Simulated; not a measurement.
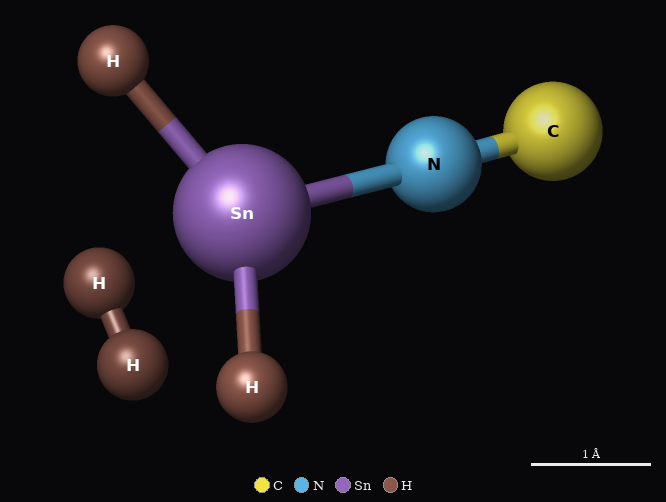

A ball-and-stick model of a molecule.

The species has charge +1 and is a spin singlet. The computed structure is the end point of a PBE0-D4/def2-TZVP optimisation. No frequency run is at hand to confirm it as a minimum.

Which formula does it have?

Answer. CH₄NSn⁺, 7 atoms: 1 carbon, 4 hydrogen, 1 nitrogen and 1 tin. Judged by distances it falls into 2 fragments: CH2NSn, H2.

How many bonds of each kind are drawn?

Answer. 2 Sn–H, 1 C–N, 1 N–Sn, 1 H–H. Sticks follow a distance rule.

The PBE0-D4/def2-TZVP run behind this (7 atoms in its input) took 54 s on 2 threads of Arm Neoverse V1. The host was shared with other jobs. The program was a development build.
